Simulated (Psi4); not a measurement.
Polarizability calculation, with input and output: SiNH2F2

- system: SiNH2F2, multiplicity 2, SMILES [NH][SiH](F)F
- method: HF/def2-TZVPD, UHF (Psi4 1.11)

The geometry comes from this level: PBE0-D4/def2-TZVP.

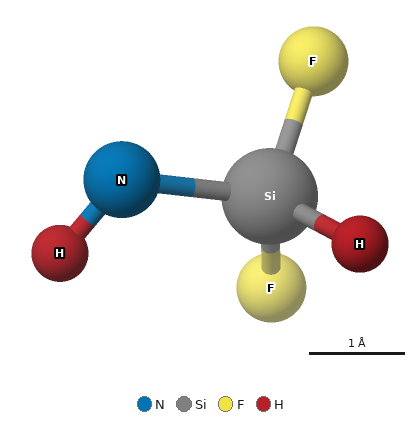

*The input geometry (ball-and-stick view, seen at a tilt).*

Summary

```tsv
quantity	value
outcome	converged
total energy	−543.675084 hartree
basis functions	178
⟨S²⟩	0.759
dipole moment	2.00 D
hardware	1 thread of Intel Xeon (Granite Rapids), 12 GiB of memory available, shared host
wall time	6.9 s
peak memory	0.32 GiB
```

The input (input.inp)
```
memory 1600 mb

molecule {
  0 2
  N     -0.025400     1.001700    -0.903700
  Si     0.188000    -0.244900     0.273000
  F      1.578700    -0.941400    -0.004700
  F     -0.908600    -1.390200     0.207400
  H     -0.977800     1.156700    -1.236500
  H      0.187200     0.354100     1.618300
  symmetry c1
}

set reference uhf
set puream true
set scf_type df
set maxiter 100

properties('scf/def2-TZVPD', properties=['dipole_polarizabilities'])
print_variables()
```

Launched with:
```bash
psi4 input.inp input.out -n 1
```

Log
```
Psi4 1.11 release

   => Loading Basis Set <=

    Name: DEF2-TZVPD
    Role: ORBITAL
    Keyword: BASIS

         ---------------------------------------------------------
                                   SCF
                              UHF Reference
                        1 Threads,   1525 MiB Core
         ---------------------------------------------------------

  ==> Geometry <==

    Molecular point group: c1
    Full point group: C1

    Geometry (in Angstrom), charge = 0, multiplicity = 2:

       Center              X                  Y                   Z               Mass
    ------------   -----------------  -----------------  -----------------  -----------------
         N           -0.230760690829     1.435870729442    -0.894173353956    14.003074004430
         SI          -0.017360690829     0.189270729442     0.282526646044    27.976926534650
         F            1.373339309171    -0.507229270558     0.004826646044    18.998403162730
         F           -1.113960690829    -0.956029270558     0.216926646044    18.998403162730
         H           -1.183160690829     1.590870729442    -1.226973353956     1.007825032230
         H           -0.018160690829     0.788270729442     1.627826646044     1.007825032230

  Running in c1 symmetry.

  Rotational constants: A =      0.23946  B =      0.22821  C =      0.13326 [cm^-1]
  Rotational constants: A =   7178.93790  B =   6841.48720  C =   3994.93146 [MHz]
  Nuclear repulsion =  175.745953143268252

  Charge       = 0
  Multiplicity = 2
  Electrons    = 41
  Nalpha       = 21
  Nbeta        = 20

  ==> Algorithm <==

  SCF Algorithm Type is DF.
  DIIS enabled.
  MOM disabled.
  Fractional occupation disabled.
  Guess Type is SAD.
  Energy threshold   = 1.00e-06
  Density threshold  = 1.00e-06
  Integral threshold = 1.00e-12

  ==> Primary Basis <==

  Basis Set: DEF2-TZVPD
    Blend: DEF2-TZVPD
    Number of shells: 66
    Number of basis functions: 178
    Number of Cartesian functions: 202
    Spherical Harmonics?: true
    Max angular momentum: 3

   => Loading Basis Set <=

    Name: (DEF2-TZVPD AUX)
    Role: JKFIT
    Keyword: DF_BASIS_SCF

  ==> Integral Setup <==

  DFHelper Memory: AOs need 0.100 GiB; user supplied 1.118 GiB.
  SCF_SUBTYPE=INCORE selected. In-core MEM_DF algorithm will be used.
  Using in-core AOs.

  ==> MemDFJK: Density-Fitted J/K Matrices <==

    J tasked:                   Yes
    K tasked:                   Yes
    wK tasked:                   No
    Memory [MiB]:              1144
    Algorithm:                 Core
    Schwarz Cutoff:           1E-12
    Mask sparsity (%):       1.4266
    Fitting Condition:        1E-10

   => Auxiliary Basis Set <=

  Basis Set: (DEF2-TZVPD AUX)
    Blend: DEF2-UNIVERSAL-JKFIT
    Number of shells: 125
    Number of basis functions: 395
    Number of Cartesian functions: 474
    Spherical Harmonics?: true
    Max angular momentum: 4

  Minimum eigenvalue in the overlap matrix is 3.3696617585E-04.
  Reciprocal condition number of the overlap matrix is 3.8770621338E-05.
    Using symmetric orthogonalization.

  ==> Pre-Iterations <==

  SCF Guess: Superposition of Atomic Densities via on-the-fly atomic UHF (no occupation information).

   -------------------------
    Irrep   Nso     Nmo
   -------------------------
     A        178     178
   -------------------------
    Total     178     178
   -------------------------

  ==> Iterations <==

                           Total Energy        Delta E     RMS |[F,P]|

   @DF-UHF iter SAD:  -542.47173332931300   -5.42472e+02   0.00000e+00
   @DF-UHF iter   1:  -543.50549712234158   -1.03376e+00   3.09448e-03 ADIIS/DIIS
   @DF-UHF iter   2:  -543.62545913091117   -1.19962e-01   1.90080e-03 ADIIS/DIIS
   @DF-UHF iter   3:  -543.66763125721684   -4.21721e-02   3.30394e-04 ADIIS/DIIS
   @DF-UHF iter   4:  -543.67299525885107   -5.36400e-03   1.37802e-04 ADIIS/DIIS
   @DF-UHF iter   5:  -543.67387027680797   -8.75018e-04   7.85196e-05 DIIS
   @DF-UHF iter   6:  -543.67426600919975   -3.95732e-04   4.92482e-05 DIIS
   @DF-UHF iter   7:  -543.67455613102027   -2.90122e-04   3.10713e-05 DIIS
   @DF-UHF iter   8:  -543.67471507866912   -1.58948e-04   2.37173e-05 DIIS
   @DF-UHF iter   9:  -543.67483162115616   -1.16542e-04   1.93796e-05 DIIS
   @DF-UHF iter  10:  -543.67498721266543   -1.55592e-04   1.28795e-05 DIIS
   @DF-UHF iter  11:  -543.67506558449281   -7.83718e-05   6.75714e-06 DIIS
   @DF-UHF iter  12:  -543.67508127118981   -1.56867e-05   3.32400e-06 DIIS
   @DF-UHF iter  13:  -543.67508344008718   -2.16890e-06   1.35057e-06 DIIS
   @DF-UHF iter  14:  -543.67508364976823   -2.09681e-07   5.71308e-07 DIIS
  Energy and wave function converged.

  ==> Post-Iterations <==

   @Spin Contamination Metric:   8.609358684E-03
   @S^2 Expected:                7.500000000E-01
   @S^2 Observed:                7.586093587E-01
   @S   Expected:                5.000000000E-01
   @S   Observed:                5.000000000E-01

    Orbital Energies [Eh]
    ---------------------

    Alpha Occupied:

       1A    -68.861738     2A    -26.308024     3A    -26.304330
       4A    -15.610652     5A     -6.201867     6A     -4.310589
       7A     -4.309782     8A     -4.308846     9A     -1.619351
      10A     -1.599681    11A     -1.181020    12A     -0.805529
      13A     -0.732557    14A     -0.712663    15A     -0.706783
      16A     -0.675766    17A     -0.659650    18A     -0.648931
      19A     -0.574753    20A     -0.525487    21A     -0.496915

    Alpha Virtual:

      22A      0.065342    23A      0.093545    24A      0.104068
      25A      0.111212    26A      0.137544    27A      0.141245
      28A      0.149883    29A      0.173279    30A      0.177675
      31A      0.204265    32A      0.212168    33A      0.219936
      34A      0.224936    35A      0.230080    36A      0.243145
      37A      0.246257    38A      0.263202    39A      0.285526
      40A      0.297536    41A      0.315248    42A      0.335120
      43A      0.375558    44A      0.389661    45A      0.392127
      46A      0.413015    47A      0.430981    48A      0.439942
      49A      0.449917    50A      0.469204    51A      0.489912
      52A      0.498350    53A      0.507910    54A      0.561819
      55A      0.567072    56A      0.610783    57A      0.616933
      58A      0.650617    59A      0.655563    60A      0.669078
      61A      0.694139    62A      0.716075    63A      0.741816
      64A      0.751941    65A      0.753994    66A      0.765030
      67A      0.777202    68A      0.792421    69A      0.815101
      70A      0.839234    71A      0.869592    72A      0.872988
      73A      0.904942    74A      0.923537    75A      0.933309
      76A      0.992051    77A      1.020062    78A      1.142043
      79A      1.152926    80A      1.171999    81A      1.214547
      82A      1.262157    83A      1.268033    84A      1.275834
      85A      1.295865    86A      1.318483    87A      1.349175
      88A      1.355141    89A      1.439830    90A      1.465999
      91A      1.505536    92A      1.510494    93A      1.545520
      94A      1.600591    95A      1.625535    96A      1.660443
      97A      1.681038    98A      1.752063    99A      1.776731
     100A      1.796197   101A      1.903971   102A      1.920681
     103A      1.983602   104A      2.045245   105A      2.088872
     106A      2.226248   107A      2.295605   108A      2.310855
     109A      2.413819   110A      2.500746   111A      2.574029
     112A      2.581861   113A      2.597189   114A      2.619716
     115A      2.649888   116A      2.716564   117A      2.793904
     118A      2.833228   119A      2.884360   120A      2.917798
     121A      2.979915   122A      3.037580   123A      3.074381
     124A      3.228881   125A      3.243671   126A      3.302025
     127A      3.553778   128A      3.903448   129A      3.924392
     130A      3.942339   131A      3.967081   132A      4.289597
     133A      4.310021   134A      4.333209   135A      4.389118
     136A      4.449938   137A      4.516021   138A      4.598182
     139A      4.702529   140A      4.721858   141A      4.934149
     142A      5.093494   143A      5.136804   144A      5.243530
     145A      5.408033   146A      5.487111   147A      5.917022
     148A      6.880966   149A      6.992375   150A      7.161610
     151A      7.372107   152A      7.380850   153A      7.382266
     154A      7.385783   155A      7.389851   156A      7.409170
     157A      7.414708   158A      7.469731   159A      7.501783
     160A      7.513797   161A      7.526206   162A      7.535136
     163A      7.788710   164A      7.902517   165A      9.066631
     166A      9.083263   167A      9.084729   168A      9.113560
     169A      9.220070   170A      9.241290   171A      9.250536
     172A      9.309187   173A      9.389546   174A      9.557291
     175A     12.708695   176A     33.241678   177A     58.929902
     178A     59.165054

    Beta Occupied:

       1A    -68.862235     2A    -26.308076     3A    -26.304185
       4A    -15.581555     5A     -6.202549     6A     -4.311010
       7A     -4.310423     8A     -4.309644     9A     -1.619114
      10A     -1.599433    11A     -1.061605    12A     -0.801852
      13A     -0.731574    14A     -0.709899    15A     -0.702699
      16A     -0.674362    17A     -0.656976    18A     -0.632572
      19A     -0.541872    20A     -0.461819

    Beta Virtual:

      21A      0.030045    22A      0.068026    23A      0.100451
      24A      0.105279    25A      0.118009    26A      0.138932
      27A      0.142090    28A      0.158054    29A      0.178760
      30A      0.191341    31A      0.205133    32A      0.212250
      33A      0.223713    34A      0.226124    35A      0.235691
      36A      0.246120    37A      0.248932    38A      0.266967
      39A      0.290413    40A      0.305471    41A      0.332482
      42A      0.343732    43A      0.379630    44A      0.394264
      45A      0.398364    46A      0.419036    47A      0.432527
      48A      0.445311    49A      0.454331    50A      0.470496
      51A      0.502036    52A      0.509547    53A      0.510430
      54A      0.566440    55A      0.573303    56A      0.618928
      57A      0.627824    58A      0.653027    59A      0.661111
      60A      0.673287    61A      0.711231    62A      0.723125
      63A      0.745751    64A      0.754459    65A      0.757199
      66A      0.777462    67A      0.786801    68A      0.816149
      69A      0.823019    70A      0.841380    71A      0.872828
      72A      0.881931    73A      0.908692    74A      0.927529
      75A      0.939788    76A      0.999193    77A      1.030115
      78A      1.143843    79A      1.156112    80A      1.174560
      81A      1.219569    82A      1.265260    83A      1.271524
      84A      1.280182    85A      1.298958    86A      1.329055
      87A      1.352167    88A      1.358441    89A      1.462044
      90A      1.494533    91A      1.516393    92A      1.526017
      93A      1.564514    94A      1.601283    95A      1.631914
      96A      1.666757    97A      1.696044    98A      1.761158
      99A      1.780850   100A      1.805494   101A      1.914899
     102A      1.941518   103A      1.999028   104A      2.048902
     105A      2.091480   106A      2.244622   107A      2.298252
     108A      2.312984   109A      2.416554   110A      2.513056
     111A      2.577396   112A      2.587545   113A      2.605689
     114A      2.646547   115A      2.661000   116A      2.773889
     117A      2.804066   118A      2.836816   119A      2.887066
     120A      2.921105   121A      2.984771   122A      3.039610
     123A      3.085592   124A      3.229181   125A      3.251474
     126A      3.311033   127A      3.579118   128A      3.903895
     129A      3.925754   130A      3.942935   131A      3.967500
     132A      4.298336   133A      4.346755   134A      4.360869
     135A      4.404347   136A      4.490180   137A      4.547272
     138A      4.629543   139A      4.721471   140A      4.729223
     141A      4.937325   142A      5.164899   143A      5.207265
     144A      5.309203   145A      5.424810   146A      5.511203
     147A      5.930170   148A      6.881052   149A      6.992280
     150A      7.161841   151A      7.372145   152A      7.380853
     153A      7.382223   154A      7.385796   155A      7.389844
     156A      7.409249   157A      7.414757   158A      7.469870
     159A      7.501887   160A      7.513886   161A      7.526260
     162A      7.535223   163A      7.788929   164A      7.902535
     165A      9.066604   166A      9.083238   167A      9.084714
     168A      9.113616   169A      9.220212   170A      9.241274
     171A      9.250730   172A      9.309300   173A      9.389673
     174A      9.557405   175A     12.708413   176A     33.259153
     177A     58.929937   178A     59.165087

    Final Occupation by Irrep:
              A
    DOCC [    20 ]
    SOCC [     1 ]
    NA   [    21 ]
    NB   [    20 ]

  @DF-UHF Final Energy:  -543.67508364976823

   => Energetics <=

    Nuclear Repulsion Energy =            175.7459531432682525
    One-Electron Energy =               -1105.3036889344391511
    Two-Electron Energy =                 385.8826521414026729
    Total Energy =                       -543.6750836497682258

  UHF NO Occupations:
  HONO-2 :   19  A 1.9993551
  HONO-1 :   20  A 1.9971191
  HONO-0 :   21  A 1.0000000
  LUNO+0 :   22  A 0.0028809
  LUNO+1 :   23  A 0.0006449
  LUNO+2 :   24  A 0.0006111
  LUNO+3 :   25  A 0.0001678

Computation Completed

Properties will be evaluated at   0.000000,   0.000000,   0.000000 [a0]

Properties computed using the SCF density matrix

 Multipole Moments:

 ------------------------------------------------------------------------------------
     Multipole            Electronic (a.u.)      Nuclear  (a.u.)        Total (a.u.)
 ------------------------------------------------------------------------------------

 L = 1.  Multiply by 2.5417464519 to convert [e a0] to [Debye]
 Dipole X            :          0.7286107           -1.3705963           -0.6419856
 Dipole Y            :         -3.1741251            3.6106995            0.4365744
 Dipole Z            :         -0.0369143            0.1753524            0.1384381
 Magnitude           :                                                    0.7886114

 ------------------------------------------------------------------------------------

         ---------------------------------------------------------
                       CPSCF Linear Response Solver
         ---------------------------------------------------------

   ==> Requested Responses <==

    Dipole polarizabilities

   ==> Coupled-Perturbed UHF Solver <==

    Maxiter             =         100
    Convergence         =   1.000E-06
    Number of equations =           6
   -----------------------------------------------------
     Iter   Residual RMS      Max RMS  Remain  Time [s]
   -----------------------------------------------------
    Guess      1.966e+00    1.988e+00       3         0
        1      6.760e-01    7.115e-01       3         0
        2      2.186e-01    2.403e-01       3         0
        3      6.757e-02    7.187e-02       3         1
        4      3.429e-02    4.465e-02       3         1
        5      3.393e-02    4.363e-02       3         1
        6      3.603e-02    4.585e-02       3         1
        7      2.089e-02    2.863e-02       3         2
        8      1.003e-02    1.470e-02       3         2
        9      4.863e-03    7.933e-03       3         2
       10      2.173e-03    3.537e-03       3         2
       11      9.073e-04    1.524e-03       3         2
       12      3.167e-04    4.374e-04       3         3
       13      9.869e-05    1.057e-04       3         3
       14      3.019e-05    3.397e-05       3         3
       15      1.156e-05    1.446e-05       3         3
       16      3.553e-06    4.203e-06       3         4
       17      1.199e-06    1.343e-06       3         4
       18      3.683e-07    4.042e-07       0         4
   -----------------------------------------------------

    Solver has converged.

   ==> Response Properties <==

    => Dipole polarizabilities <=

              X          Y          Z
    ----- ---------- ---------- ----------
      X     27.37931   -0.42862    0.72525
      Y     -0.42862   28.17791   -2.03819
      Z      0.72525   -2.03819   28.74660

	total time  =          6 seconds =       0.10 minutes

  Variable Map:
  ----------------------------------------------------------------------------
  "CURRENT ENERGY"           =>    -543.675083649768
  "CURRENT REFERENCE ENERGY" =>    -543.675083649768
  "DD SOLVATION ENERGY"      =>       0.000000000000
  "DIPOLE POLARIZABILITY XX" =>      27.379314005731
  "DIPOLE POLARIZABILITY XY" =>      -0.428620885433
  "DIPOLE POLARIZABILITY XZ" =>       0.725249630392
  "DIPOLE POLARIZABILITY YX" =>      -0.428620913102
  "DIPOLE POLARIZABILITY YY" =>      28.177905952464
  "DIPOLE POLARIZABILITY YZ" =>      -2.038188016884
  "DIPOLE POLARIZABILITY ZX" =>       0.725249663683
  "DIPOLE POLARIZABILITY ZY" =>      -2.038188132089
  "DIPOLE POLARIZABILITY ZZ" =>      28.746596701238
  "HF KINETIC ENERGY"        =>     543.450338895668
  "HF POTENTIAL ENERGY"      =>   -1087.125422545436
  "HF TOTAL ENERGY"          =>    -543.675083649768
  "HF VIRIAL RATIO"          =>       2.000413551594
  "NUCLEAR REPULSION ENERGY" =>     175.745953143268
  "ONE-ELECTRON ENERGY"      =>   -1105.303688934439
  "PCM POLARIZATION ENERGY"  =>       0.000000000000
  "PE ENERGY"                =>       0.000000000000
  "SCF ITERATION ENERGY"     =>    -543.675083649768
  "SCF ITERATIONS"           =>      14.000000000000
  "SCF TOTAL ENERGY"         =>    -543.675083649768
  "TWO-ELECTRON ENERGY"      =>     385.882652141403

  Array Variable Map:
  ----------------------------------------------------------------------------
  "SCF DIPOLE"               =>      -0.641985636275 ... 0.138438094988 1 by 3
  "SCF TOTAL ENERGIES"       =>    -542.471733329313 ... -543.675083649768 1 by 15

    Psi4 run time: 0:00:06.11
```
